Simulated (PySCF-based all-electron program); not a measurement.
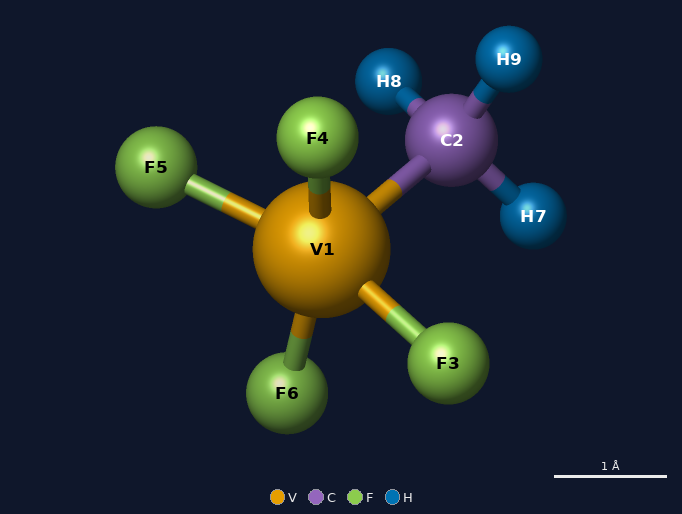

Figure drawn from computed geometries-based all-electron program.

The species is neutral and a spin singlet. Geometry: a fixed input geometry, not necessarily a minimum.

Give the bond lengths.

| bond | length (Å) |
| --- | --- |
| V1–C2 | 1.827 |
| V1–F3 | 1.730 |
| V1–F4 | 1.730 |
| V1–F5 | 1.730 |
| V1–F6 | 1.730 |
| C2–H7 | 1.100 |
| C2–H8 | 1.100 |
| C2–H9 | 1.100 |
